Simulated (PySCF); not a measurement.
C₄H₃F₃O₂

Input

```
{"job": {"kind": "nmr", "xc": "PBE0", "basis": "pcSseg-1", "pop": false}, "charge": 0, "multiplicity": 1}
O      2.098528     1.231953     0.000931
C      1.951639     0.011290    -0.282934
C      0.690152    -0.611955    -0.255892
C     -0.367861     0.217297     0.106477
O     -0.211953     1.444329     0.391546
C     -1.802033    -0.296878     0.190006
F     -2.259427    -0.180209     1.431899
F     -1.878117    -1.578058    -0.164477
F     -2.589040     0.407295    -0.614209
H      2.855488    -0.559790    -0.556955
H      0.552398    -1.662165    -0.499928
H      0.960226     1.576892     0.253537
```

Launched as:

```sh
OMP_NUM_THREADS=1 python ens_run.py task.json out
```

Geometry: PBE0-D3(BJ)/def2-SVP.

The calculation used PySCF 2.14.0, PBE0/pcSseg-1, SCF density, gas phase, non-relativistic.

**What can the converged electron density and electron localisation function tell about the bonding?**

C–O (1.26 Å): ρ at the midpoint is about 2.9 e/Å³; the ELF peaks at about 0.90 between the atoms, as expected for a short, strongly polar bond.
C–F (1.33 Å): ρ at the midpoint is about 2.4 e/Å³; the ELF peaks at about 0.85 between the atoms: a shared but strongly polarised pair.
C–C (1.39 Å): the density is about 2.1 e/Å³ at the midpoint; the ELF peaks at about 0.95 between the atoms: localised, covalent bonding.
C–H (1.09 Å): ρ is about 2 e/Å³ halfway; the ELF climbs to about 1 towards the hydrogen, as it does in any bond to H; an ordinary covalent bond to hydrogen.

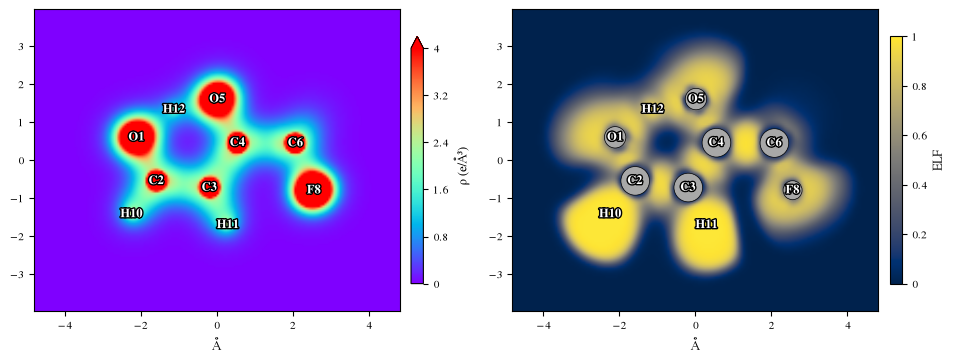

Computed electron density and electron localisation function on the plane of atoms C2, O1 and H12, in this order. Grey discs cover the atomic cores in the ELF map. 

Cost: the PBE0/pcSseg-1 NMR shielding run behind this (12 atoms in its input) needed 22 s of wall time on one thread of Arm Neoverse V1, with a peak memory of 0.77 GiB. The host was shared, so the time is rough.
